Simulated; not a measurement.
# CH4O (methanol) at 6 levels

Wanted: a comparison of 6 runs (HF/STO-3G, HF/3-21G, B3LYP/6-31G*, PBE0/def2-SVP, MP2/pcseg-1, CCSDT/MIDI) of CH4O (methanol). 

The results are computed with an electronic-structure code.

3 further runs of the same task are left out: 3 set aside as unsound or not needed.

### 1 The structure to begin with

CH4O: 6 atoms, total charge 0, spin state singlet. SMILES: `CO`. Geometry: relaxed at PBE0-D4/def2-TZVP.

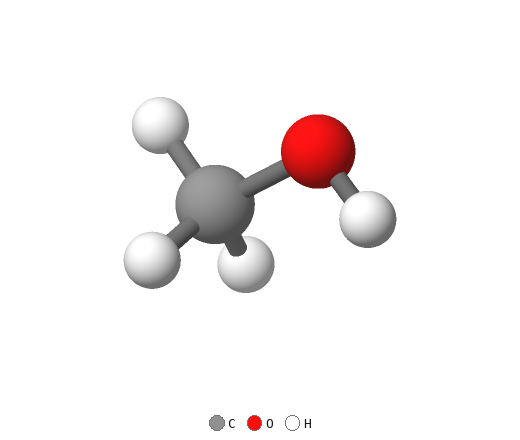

The structure, seen from a chosen angle (carbon grey, oxygen red, hydrogen white).

### 2 Energy and gradient at HF/STO-3G (run 1)

File molecule.yaml:

```yaml
crystal:
  periodic: [false, false, false]
  atoms:
    - {symbol: C, position_ang: [-0.088400, -0.207400, -0.275700]}
    - {symbol: O, position_ang: [-0.165000, 0.316500, 1.030100]}
    - {symbol: H, position_ang: [-0.864700, -0.968400, -0.360900]}
    - {symbol: H, position_ang: [0.878800, -0.683600, -0.479200]}
    - {symbol: H, position_ang: [-0.272700, 0.554400, -1.043400]}
    - {symbol: H, position_ang: [0.512100, 0.988500, 1.129100]}
basis:
  gaussian: {orbitals: STO-3G}
hamiltonian: {xc: hf}
accuracy: high
output: {forces: true, orbitals: {seedname: orbitals}}
```

On the command line:

```sh
$ dft run molecule.yaml --threads 1 --pin off --max-ram 2610MiB --events-out events.jsonl --progress --plain --runs-dir runs
```

Output:

```text
Warning: RAYON_NUM_THREADS=1 ignored (pool sized by the plan → 1); use --threads N
Functional definition: HF
  name "HF"
  exchange = exact_x
  correlation = 0
229 factors; integrals over basis functions are off by at most 2.3e-8 eV
mean field evaluation 1: about -3088.4011 eV, gradient 1.9e1 eV
mean field evaluation 2: about -3088.5094 eV, gradient 1.9e1 eV
mean field evaluation 4: about -3089.7630 eV, gradient 9.0e-1 eV
mean field evaluation 8: about -3089.7658 eV, gradient 2.7e-6 eV
mean field -3089.76575370 eV, -113.5467971302 hartree, gradient 9.0e-9 eV, S^2 0.000000; 0 other end points of the search recorded, 0 dependent functions left out
the calculation of the forces begins
reference -3089.76575370 eV, -113.5467971302 hartree; 9, 9 occupied and 5, 5 virtual orbitals, 229 factors
Total energy: -3089.76575370 eV, -113.5467971302 hartree
Atom 0 at    -0.088400    -0.207400    -0.275700 Å, force     0.373689     0.008504    -0.738723 eV/Å
Atom 1 at    -0.165000     0.316500     1.030100 Å, force    -1.944393    -1.231994     1.250633 eV/Å
Atom 2 at    -0.864700    -0.968400    -0.360900 Å, force    -0.037436    -0.055872    -0.048665 eV/Å
Atom 3 at     0.878800    -0.683600    -0.479200 Å, force    -0.053827     0.040689    -0.102059 eV/Å
Atom 4 at    -0.272700     0.554400    -1.043400 Å, force     0.069361    -0.091703    -0.041824 eV/Å
Atom 5 at     0.512100     0.988500     1.129100 Å, force     1.592607     1.330377    -0.319362 eV/Å
Dipole moment:     0.209481     0.101762    -0.202216 e Å
```

Run time: 0.08 s. Hardware: 1 thread of AMD EPYC 9B45 (Zen 5), shared host.

### 3 Energy and gradient at HF/3-21G (run 2)

File in.yaml:

```yaml
crystal:
  periodic: [false, false, false]
  atoms:
    - symbol: C
      position_ang: [-0.088400, -0.207400, -0.275700]
    - symbol: O
      position_ang: [-0.165000, 0.316500, 1.030100]
    - symbol: H
      position_ang: [-0.864700, -0.968400, -0.360900]
    - symbol: H
      position_ang: [0.878800, -0.683600, -0.479200]
    - symbol: H
      position_ang: [-0.272700, 0.554400, -1.043400]
    - symbol: H
      position_ang: [0.512100, 0.988500, 1.129100]
basis:
  gaussian:
    orbitals: 3-21G.json
output: {forces: true, orbitals: {seedname: orbitals}}
accuracy: high
hamiltonian:
  xc: hf
```

The basis set 3-21G is read from a file made from the Basis Set Exchange's data (not shown).

On the command line:

```sh
$ dft run in.yaml --threads 1 --pin off --max-ram 2610MiB --events-out events.jsonl --progress --plain --runs-dir runs
```

Output, cut to the lines that bear on the results:

```text
Warning: RAYON_NUM_THREADS=1 ignored (pool sized by the plan → 1); use --threads N
[... 2 set-up lines as earlier in the session ...]
[...]
532 factors; integrals over basis functions are off by at most 1.2e-8 eV
[...]
mean field -3112.89710890 eV, -114.3968587548 hartree, gradient 2.6e-8 eV, S^2 0.000000; 0 other end points of the search recorded, 0 dependent functions left out
[...]
reference -3112.89710890 eV, -114.3968587548 hartree; 9, 9 occupied and 17, 17 virtual orbitals, 532 factors
Total energy: -3112.89710890 eV, -114.3968587548 hartree
Atom 0 at    -0.088400    -0.207400    -0.275700 Å, force    -0.126386    -0.723907    -1.332093 eV/Å
Atom 1 at    -0.165000     0.316500     1.030100 Å, force    -0.098792     0.269947     0.796595 eV/Å
Atom 2 at    -0.864700    -0.968400    -0.360900 Å, force     0.288232     0.269529     0.001298 eV/Å
Atom 3 at     0.878800    -0.683600    -0.479200 Å, force    -0.335163     0.165461    -0.000155 eV/Å
Atom 4 at    -0.272700     0.554400    -1.043400 Å, force     0.093415    -0.295431     0.209919 eV/Å
Atom 5 at     0.512100     0.988500     1.129100 Å, force     0.178694     0.314400     0.324437 eV/Å
Dipole moment:     0.280586     0.118187    -0.310528 e Å
```

Run time: 0.1 s. Hardware: 1 thread of AMD EPYC 9B45 (Zen 5), shared host.

Runs 3 to 5 aren't shown in full; the table further down has their settings and results.

### 4 Energy and forces at CCSDT/MIDI (run 6)

File job.yaml:

```yaml
crystal:
  periodic: [false, false, false]
  atoms:
    - {symbol: C, position_ang: [-0.088400, -0.207400, -0.275700]}
    - {symbol: O, position_ang: [-0.165000, 0.316500, 1.030100]}
    - {symbol: H, position_ang: [-0.864700, -0.968400, -0.360900]}
    - {symbol: H, position_ang: [0.878800, -0.683600, -0.479200]}
    - {symbol: H, position_ang: [-0.272700, 0.554400, -1.043400]}
    - {symbol: H, position_ang: [0.512100, 0.988500, 1.129100]}
basis:
  gaussian:
    orbitals: MIDI.json
correlation:
  method: ccsdt
  electrons: all
scf:
  omitted_lower_state_checks: [orbital_swaps]
output: {forces: true, orbitals: {seedname: orbitals}}
```

The basis set MIDI is read from a file made from the Basis Set Exchange's data (not shown).

On the command line:

```sh
$ dft run job.yaml --threads 1 --pin off --max-ram 2610MiB --events-out events.jsonl --progress --plain --runs-dir runs
```

Output:

```text
Warning: RAYON_NUM_THREADS=1 ignored (pool sized by the plan → 1); use --threads N
[... 27 lines left out ...]
Total energy: -3117.95044182 eV, -114.5825653143 hartree
[... 6 lines left out ...]
Dipole moment:     0.264233     0.119318    -0.274786 e Å
Checks for a lower state left out: orbital_swaps
```

It took 3.3 s on 1 thread of AMD EPYC 9B45 (Zen 5), shared host.

### 5 The series

```
run                               level  Cartesian functions      task  energy (Eh)  dipole moment (D)  HOMO energy (eV)  LUMO energy (eV)  wall time
  1                           HF/STO-3G                   no  gradient  -113.546797               1.48             -9.68             16.04     0.08 s
  2                            HF/3-21G                   no  gradient  -114.396859               2.09            -11.78              7.23      0.1 s
  3  B3LYP/6-31G* (Cartesian functions)                  yes  gradient  -115.714211               1.67             -7.19              2.11     0.78 s
  4                       PBE0/def2-SVP                   no  gradient  -115.498361               1.67             -7.57              1.87     0.92 s
  5                         MP2/pcseg-1                   no    energy  -115.351189                  –                 –                 –      0.1 s
  6                          CCSDT/MIDI                   no  gradient  -114.582565               1.92            -11.84              6.08      3.3 s
```

### 6 What came out

| quantity | value |
| --- | --- |
| run 6: total energy | -114.58257 Eh |
| run 6: dipole moment (correlated density) | 1.92 D |
| run 6: HOMO energy (Hartree–Fock orbitals) | -11.84 eV |
| run 6: LUMO energy (Hartree–Fock orbitals) | 6.08 eV |
| run 6: HOMO–LUMO gap (Hartree–Fock orbitals) | 17.91 eV |
| run 6: correlation energy | -238.0 mEh |
| run 6: T1 diagnostic | 0.007 |
| run 6: largest force on an atom | 2.395 eV/Å |

Over runs 1, 2, 3, 4, 6 the dipole moment (its size) runs from 1.48 D (HF/STO-3G) to 2.09 D (HF/3-21G). Over runs 1, 2, 3, 4 the HOMO–LUMO gap runs from 9.29 eV (B3LYP/6-31G*) to 25.72 eV (HF/STO-3G). The two ends differ in method and basis. Totals of different functionals can't be ranked against each other. In run 1 the basis is minimal, so the values are rough. All runs together took 5.3 s, the longest 3.3 s.
